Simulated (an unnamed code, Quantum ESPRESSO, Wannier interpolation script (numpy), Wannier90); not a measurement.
# 2H MnSe2 monolayer: intrinsic Hall effects, part 2 of 3

How large a transverse current does the Berry curvature of 2H MnSe2 monolayer drive, and how does it follow the filling?

Quantum ESPRESSO and Wannier90; PBE, plane waves, spinors with spin–orbit coupling; Wannier interpolation.

So far. Step 4 (The state with spin–orbit coupling): The run ends ferromagnetic, in the typed pattern.

### Step 8. Wannier90

Level of this step: PBE plane-wave DFT on spinors with spin-orbit coupling, PseudoDojo norm-conserving fully relativistic potentials; Wannier functions (Wannier90).

The subspace is chosen for smoothness across the zone with the frozen states kept; with no localisation steps the functions are the projections of the trial orbitals on that subspace.

w.win reads:

```
num_wann = 28
num_bands = 94
exclude_bands = 1-28
dis_win_max = 21.83
dis_froz_max = 4.15
dis_num_iter = 100
dis_conv_tol = 1e-7
dis_mix_ratio = 0.8
num_iter = 0
conv_tol = 1e-6
conv_window = 4
num_print_cycles = 50
guiding_centres = true
spinors = true
spn_formatted = true
write_u_matrices = true
begin projections
f=-0.000000,-0.000000,0.500000:s;d
f=0.333333,0.666667,0.592828:s;p
f=0.333333,0.666667,0.407172:s;p
end projections
begin unit_cell_cart
ang
 3.35245326 -0.00000000 0.00000000
 -1.67622663 2.90330969 0.00000000
 0.00000000 0.00000000 16.35000000
end unit_cell_cart
begin atoms_frac
Mn -0.00000000 -0.00000000 0.50000000
Se 0.33333333 0.66666667 0.59282819
Se 0.33333333 0.66666667 0.40717181
end atoms_frac
mp_grid = 5 5 1
begin kpoints
 0.0000000000 0.0000000000 0.0000000000
 0.0000000000 0.2000000000 0.0000000000
 0.0000000000 0.4000000000 0.0000000000
 ... (the rest of the uniform mesh)
end kpoints
```

Launch:

```
> OMP_NUM_THREADS=1 mpirun -n 4 wannier90.x w > wannier90.out
```

What it wrote:

```text
[excerpt: banners, tables of k-points and intermediate centres left out]
                                    SYSTEM
                                    ------
                              Lattice Vectors (Ang)
                    a_1     3.352453  -0.000000   0.000000
                    a_2    -1.676227   2.903310   0.000000
                    a_3     0.000000   0.000000  16.350000
                   Unit Cell Volume:     159.13798  (Ang^3)
                        Reciprocal-Space Vectors (Ang^-1)
                    b_1     1.874205   1.082073  -0.000000
                    b_2     0.000000   2.164146  -0.000000
                    b_3    -0.000000  -0.000000   0.384293
 *----------------------------------------------------------------------------*
 |   Site       Fractional Coordinate          Cartesian Coordinate (Ang)     |
 +----------------------------------------------------------------------------+
 | mn   1   0.00000   0.00000   0.50000   |    0.00000   0.00000   8.17500    |
 | se   1   0.33333   0.66667   0.59283   |   -0.00000   1.93554   9.69274    |
 | se   2   0.33333   0.66667   0.40717   |   -0.00000   1.93554   6.65726    |
 *----------------------------------------------------------------------------*
                                ------------
                                K-POINT GRID
                                ------------
             Grid size =  5 x  5 x  1      Total points =   25
 *---------------------------------- MAIN ------------------------------------*
 |  Number of Wannier Functions               :                28             |
 |  Number of Objective Wannier Functions     :                28             |
[... cut ...]
 | Iter  Delta Spread     RMS Gradient      Spread (Ang^2)  |<-- CONV
 +--------------------------------------------------------------------+<-- CONV
 Initial State
      0     0.390E+02     0.0000000000       39.0397320318  <-- CONV
 Final State
  WF centre and spread    1  ( -0.000198,  0.000114,  8.175000 )     2.13581170
  WF centre and spread    2  ( -0.000231,  0.000133,  8.175000 )     2.27301119
  WF centre and spread    3  (  0.000001, -0.000001,  8.175000 )     0.66420193
  WF centre and spread    4  (  0.000003, -0.000002,  8.175000 )     0.93617561
  WF centre and spread    5  ( -0.000000, -0.004585,  8.175000 )     0.64028136
  WF centre and spread    6  ( -0.000000, -0.007979,  8.175000 )     0.77205005
  WF centre and spread    7  ( -0.000000,  0.004624,  8.175000 )     0.64028151
  WF centre and spread    8  ( -0.000000,  0.008063,  8.175000 )     0.77205013
  WF centre and spread    9  (  0.000000, -0.028084,  8.175000 )     0.67873379
  WF centre and spread   10  ( -0.000000, -0.051091,  8.175000 )     0.92574538
  WF centre and spread   11  ( -0.000001,  0.028108,  8.175000 )     0.67873403
  WF centre and spread   12  ( -0.000002,  0.051163,  8.175000 )     0.92575482
  WF centre and spread   13  ( -0.000017,  1.935550,  9.671482 )     1.14478692
  WF centre and spread   14  ( -0.000017,  1.935550,  9.671406 )     1.14814074
  WF centre and spread   15  ( -0.000012,  1.935547,  9.708671 )     1.93578324
  WF centre and spread   16  ( -0.000013,  1.935548,  9.726366 )     1.92928253
  WF centre and spread   17  (  0.000005,  1.943638,  9.637641 )     1.85250910
  WF centre and spread   18  (  0.000005,  1.940156,  9.660536 )     1.81775353
  WF centre and spread   19  ( -0.000004,  1.927191,  9.637659 )     1.85247585
  WF centre and spread   20  ( -0.000004,  1.930769,  9.660554 )     1.81771843
  WF centre and spread   21  ( -0.000017,  1.935550,  6.678518 )     1.14478691
  WF centre and spread   22  ( -0.000017,  1.935550,  6.678594 )     1.14814074
  WF centre and spread   23  ( -0.000012,  1.935547,  6.641329 )     1.93578321
  WF centre and spread   24  ( -0.000013,  1.935548,  6.623634 )     1.92928253
  WF centre and spread   25  (  0.000005,  1.943638,  6.712359 )     1.85250906
  WF centre and spread   26  (  0.000005,  1.940156,  6.689464 )     1.81775353
  WF centre and spread   27  ( -0.000004,  1.927191,  6.712341 )     1.85247581
  WF centre and spread   28  ( -0.000004,  1.930769,  6.689446 )     1.81771843
  Sum of centres and spreads ( -0.000546, 30.968360,228.900000 )    39.03973207
         Spreads (Ang^2)       Omega I      =    28.658376105
        ================       Omega D      =     0.036857236
                               Omega OD     =    10.344498690
    Final Spread (Ang^2)       Omega Total  =    39.039732032
 Writing checkpoint file w.chk... done
 *---------------------------------------------------------------------------*
 |                               PLOTTING                                    |
 *---------------------------------------------------------------------------*
 All done: wannier90 exiting
```

Hardware: 4 MPI ranks of Arm Neoverse V2, shared host.

Read from the output:

| Quantity | Value |
| --- | --- |
| gauge-invariant spread | 28.66 Å² |
| diagonal spread | 0.03686 Å² |
| off-diagonal spread | 10.34 Å² |
| total spread | 39.04 Å² |

### Step 9. Check of the interpolation

Before any sum the model is held against the path.

w.win reads:

```
(the same file with)
geninterp = true
```

Launch:

```
> OMP_NUM_THREADS=1 postw90.x w > geninterp.out
```

What it wrote:

```text
[excerpt: banners, tables of k-points and intermediate centres left out]
                                    SYSTEM
                                    ------
                              Lattice Vectors (Ang)
                    a_1     3.352453  -0.000000   0.000000
                    a_2    -1.676227   2.903310   0.000000
                    a_3     0.000000   0.000000  16.350000
                   Unit Cell Volume:     159.13798  (Ang^3)
                        Reciprocal-Space Vectors (Ang^-1)
                    b_1     1.874205   1.082073  -0.000000
                    b_2     0.000000   2.164146  -0.000000
                    b_3    -0.000000  -0.000000   0.384293
 *----------------------------------------------------------------------------*
 |   Site       Fractional Coordinate          Cartesian Coordinate (Ang)     |
 +----------------------------------------------------------------------------+
 | mn   1   0.00000   0.00000   0.50000   |    0.00000   0.00000   8.17500    |
 | se   1   0.33333   0.66667   0.59283   |   -0.00000   1.93554   9.69274    |
 | se   2   0.33333   0.66667   0.40717   |   -0.00000   1.93554   6.65726    |
 *----------------------------------------------------------------------------*
 *-------------------------------- POSTW90 -----------------------------------*
 |  Number of Wannier Functions               :                28             |
 |  Number of electrons per state             :                 1             |
 |  Scissor shift applied to conduction bands :             0.000             |
 |  Number of valence bands                   :       not defined             |
 |  Fermi energy (eV)                         :             0.000             |
 |  Output verbosity (1=low, 5=high)          :                 1             |
[... cut ...]
 *----------------------------------------------------------------------------*
 *----------------------------------------------------------------------------*
 *------------------------Generic Band Interpolation--------------------------*
 |  Compute Properties at given k-points      :                 T             |
 |  Calculate band gradients                  :                 F             |
 |  Write data into a single file             :                 T             |
 *----------------------------------------------------------------------------*
 *---------------------------------- K-MESH ----------------------------------*
 +----------------------------------------------------------------------------+
 |                    Distance to Nearest-Neighbour Shells                    |
 |                    ------------------------------------                    |
 |          Shell             Distance (Ang^-1)          Multiplicity         |
 |          -----             -----------------          ------------         |
 +----------------------------------------------------------------------------+
 | The b-vectors are chosen automatically                                     |
 | The following shells are used:                       1,  2                 |
 +----------------------------------------------------------------------------+
 |                        Shell   # Nearest-Neighbours                        |
 |                        -----   --------------------                        |
 |                          1               2                                 |
 |                          2               6                                 |
 +----------------------------------------------------------------------------+
 | Completeness relation is fully satisfied [Eq. (B1), PRB 56, 12847 (1997)]  |
 +----------------------------------------------------------------------------+
 |                  b_k Vectors (Ang^-1) and Weights (Ang^2)                  |
 |                  ----------------------------------------                  |
 |            No.         b_k(x)      b_k(y)      b_k(z)        w_b           |
 |            ---        --------------------------------     --------        |
 +----------------------------------------------------------------------------+
 |                           b_k Directions (Ang^-1)                          |
 |                           -----------------------                          |
 |            No.           x           y           z                         |
 |            ---        --------------------------------                     |
 +----------------------------------------------------------------------------+
 Reading restart information from file w.chk :
 written on   at 21:41:16 ... done
 *---------------------------------------------------------------------------*
 |                      Generic Band Interpolation routines                  |
 *---------------------------------------------------------------------------*
 |                                All done.                                  |
 *---------------------------------------------------------------------------*
 *===========================================================================*
 *===========================================================================*
 All done: postw90 exiting
```

Wannier model against the run's bands. Electronic bands along the path, in eV, zero at the Fermi level; # counts the bands kept:

```
point    #12    #13    #14    #15    #16   #17   #18   #19
    Γ  -1.29  -1.15   0.48   1.34   1.46  1.59  1.78  1.85
    M  -1.58  -1.56  -1.29  -0.91  -0.24  1.25  1.38  1.47
    K  -2.02  -1.91  -1.62  -0.60   0.20  0.36  1.00  1.52
    Γ  -1.29  -1.15   0.48   1.34   1.46  1.59  1.78  1.85
```

The same for DFT:

```
point    #12    #13    #14    #15    #16   #17   #18   #19
    Γ  -1.29  -1.15   0.48   1.34   1.46  1.59  1.78  1.85
    M  -1.60  -1.57  -1.29  -0.93  -0.27  1.25  1.39  1.47
    K  -2.02  -1.91  -1.62  -0.56   0.26  0.37  1.01  1.57
    Γ  -1.29  -1.15   0.48   1.34   1.46  1.59  1.78  1.85
```

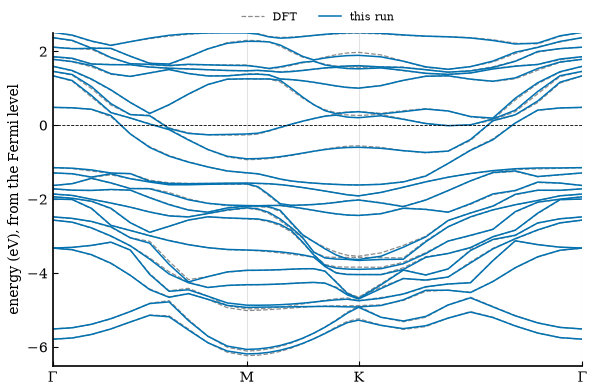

Electronic bands along the path; dashed: DFT.

Read from the output:

| Quantity | Value |
| --- | --- |
| miss along the path near the Fermi energy, r.m.s. | 0.0177 eV |
| miss along the path near the Fermi energy, largest | 0.0615 eV |

### Step 10. Hall conductivity by postw90

postw90 sums the same curvature point by point at zero temperature, here on a coarse mesh as a check of size and sign.

w.win reads:

```
(the same file with)
berry = true
berry_task = ahc
berry_kmesh = 55 55 1
berry_curv_adpt_kmesh = 3
berry_curv_adpt_kmesh_thresh = 50
fermi_energy_min = 0.1549
fermi_energy_max = 2.1549
fermi_energy_step = 0.1
```

Launch:

```
> OMP_NUM_THREADS=1 mpirun -n 4 postw90.x w > ahc.out
```

What it wrote:

```text
[excerpt: banners, tables of k-points and intermediate centres left out]
                                    SYSTEM
                                    ------
                              Lattice Vectors (Ang)
                    a_1     3.352453  -0.000000   0.000000
                    a_2    -1.676227   2.903310   0.000000
                    a_3     0.000000   0.000000  16.350000
                   Unit Cell Volume:     159.13798  (Ang^3)
                        Reciprocal-Space Vectors (Ang^-1)
                    b_1     1.874205   1.082073  -0.000000
                    b_2     0.000000   2.164146  -0.000000
                    b_3    -0.000000  -0.000000   0.384293
 *----------------------------------------------------------------------------*
 |   Site       Fractional Coordinate          Cartesian Coordinate (Ang)     |
 +----------------------------------------------------------------------------+
 | mn   1   0.00000   0.00000   0.50000   |    0.00000   0.00000   8.17500    |
 | se   1   0.33333   0.66667   0.59283   |   -0.00000   1.93554   9.69274    |
 | se   2   0.33333   0.66667   0.40717   |   -0.00000   1.93554   6.65726    |
 *----------------------------------------------------------------------------*
 *-------------------------------- POSTW90 -----------------------------------*
 |  Number of Wannier Functions               :                28             |
 |  Number of electrons per state             :                 1             |
 |  Scissor shift applied to conduction bands :             0.000             |
 |  Number of valence bands                   :       not defined             |
 |  Fermi energy     :      21 steps from    0.155 to    2.155 eV             |
 |  Output verbosity (1=low, 5=high)          :                 1             |
[... cut ...]
 ==========    -0.0000     0.0000   -24.0300
 Fermi energy (ev):    1.1549
  Points triggering refinement:    0( 0.00%)
 AHC (S/cm)       x          y          z
 ==========    -0.0000     0.0000   -35.1841
 Fermi energy (ev):    1.2549
  Points triggering refinement:    6( 0.20%)
 AHC (S/cm)       x          y          z
 ==========     0.0000     0.0000  -105.4075
 Fermi energy (ev):    1.3549
  Points triggering refinement:    0( 0.00%)
 AHC (S/cm)       x          y          z
 ==========    -0.0000    -0.0000   -71.8551
 Fermi energy (ev):    1.4549
  Points triggering refinement:   22( 0.73%)
 AHC (S/cm)       x          y          z
 ==========    -0.0000     0.0000    85.4254
 Fermi energy (ev):    1.5549
  Points triggering refinement:    0( 0.00%)
 AHC (S/cm)       x          y          z
 ==========     0.0000     0.0000   -70.9595
 Fermi energy (ev):    1.6549
  Points triggering refinement:    0( 0.00%)
 AHC (S/cm)       x          y          z
 ==========     0.0000     0.0000   -67.2899
 Fermi energy (ev):    1.7549
  Points triggering refinement:    0( 0.00%)
 AHC (S/cm)       x          y          z
 ==========    -0.0000     0.0000   -85.9251
 Fermi energy (ev):    1.8549
  Points triggering refinement:    0( 0.00%)
 AHC (S/cm)       x          y          z
 ==========     0.0000     0.0000  -106.6517
 Fermi energy (ev):    1.9549
  Points triggering refinement:    0( 0.00%)
 AHC (S/cm)       x          y          z
 ==========     0.0000     0.0000  -125.6470
 Fermi energy (ev):    2.0549
  Points triggering refinement:    0( 0.00%)
 AHC (S/cm)       x          y          z
 ==========     0.0000     0.0000  -148.7701
 Fermi energy (ev):    2.1549
  Points triggering refinement:    0( 0.00%)
 AHC (S/cm)       x          y          z
 ==========     0.0000     0.0000  -175.0889
 *===========================================================================*
 *===========================================================================*
 All done: postw90 exiting
```

T = 0 K, mesh [55, 55, 1]. The anomalous Hall conductivity, xy by shift of the Fermi energy, zero at the Fermi energy typed for the model:

```
shift of the Fermi energy (eV)  anomalous Hall conductivity, xy (e²/h)
                        -1.000                                    0.02
                        -0.900                                   0.073
                        -0.800                                   0.097
                        -0.700                                  -0.107
                        -0.600                                   0.025
                        -0.500                                   -0.01
                        -0.400                                  -0.005
                        -0.300                                   0.003
                        -0.200                                   -0.06
                        -0.100                                  -0.101
                         0.000                                  -0.149
                         0.100                                  -0.445
                         0.200                                  -0.303
                         0.300                                    0.36
                         0.400                                    -0.3
                         0.500                                  -0.284
                         0.600                                  -0.363
                         0.700                                   -0.45
                         0.800                                   -0.53
                         0.900                                  -0.628
                         1.000                                  -0.739
```

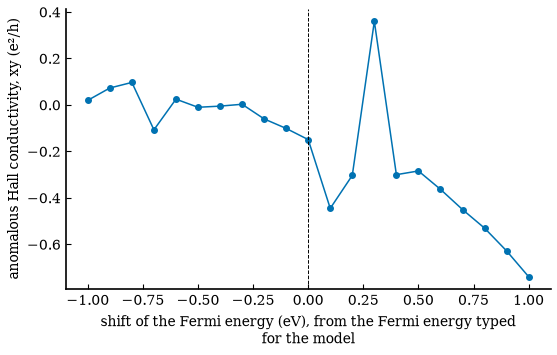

Anomalous Hall conductivity, xy against shift of the Fermi energy.

The scan is centred on the Fermi energy typed for the model. At zero temperature and on this coarse mesh it is a rough check: at zero shift it gives -0.149 against -0.144 from the script's dense sum.

(Part 2 of 3 ends here.)

[Logs and program files are shortened in this print: banners, set-up blocks, solver, clock and traceback lines can be left out without a mark of their own.]

[Logs are printed without paths, hosts, clocks, repeated set-up lines and the standing remarks that a program may print on its own settings, such as how far it seeks lower states.]

[Hosts, paths, dates, database ids (printed as entryN), source tags and the programs' standing remarks are cut or masked in the printed files.]

[Where a cell is said to come from a database of computed structures, the database is the Materials Project.]

[Lattice constants of own cells that a recipe calls measured were typed without a cited source.]

[This study's Quantum ESPRESSO runs used version 7.5.]
